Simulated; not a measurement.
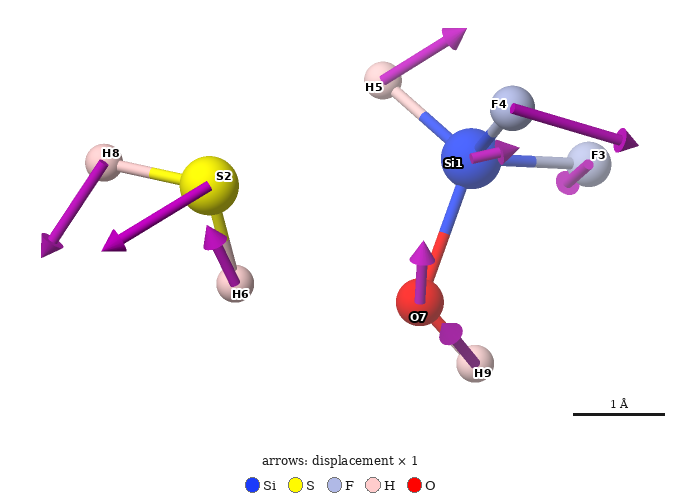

A relaxation of SiH4SOF2. The starting structure is drawn; purple arrows show the displacements, at their true length. The two geometries are superimposed by the best rigid fit.

The picture is a ball-and-stick view, seen at a tilt.

The run was meant to prepare an end point of a later path (reaction) calculation, from a guessed geometry; whether the relaxed structure still is that end point isn't judged here.

Method: RHF/def2-mTZVP. (no spin polarisation; force threshold 0.03 eV/Å; at most 50 steps)

Q: What did the optimiser do to the structure, and how much energy did it gain?

A: The largest move after the best rigid fit is that of F4, 1.62 Å. Largest moves by element: F 1.62 Å, S 1.41 Å, H 1.32 Å, O 0.76 Å, Si 0.57 Å. Some distances before and after: Si1–O7 1.694 → 1.609 Å, S2–H6 1.347 → 1.337 Å, Si1–F4 1.561 → 1.568 Å. Bond angles that change, for instance: Si1–O7–H9 115.8° → 121.6°, F3–Si1–O7 106.9° → 110.5°, H5–Si1–O7 111.8° → 109.3°. Among other motions, groups turn about Si1–O7 by about 45°. The energy falls by 5.32 kcal/mol in 38 accepted moves (45 points after the start). The largest force component goes from 2.3 to 0.029 eV/Å. The line search rejected the trial steps at points 3, 19, 28, 30, 39, 41, 43 of the run, counted from 0. The forces were under the threshold at step 40 (counted from 0), but the run went on from there.

Limits of the set-up: the start holds two separate molecules, 2.3 Å apart at their closest, whose relative position is a soft coordinate and is computed without a dispersion correction; Hartree-Fock leaves out electron correlation.

Run time: the run behind this (9 atoms in its input) needed 71 s of wall time on 2 threads of AMD EPYC 7B13 (Zen 3), with a peak memory of 0.27 GiB. Command: `dft run input.yaml --threads 2 --pin off --max-ram 3072MiB --backend cpu --events-out ev --progress --plain --runs-dir out`. The host was shared with other jobs. The program was a development build.
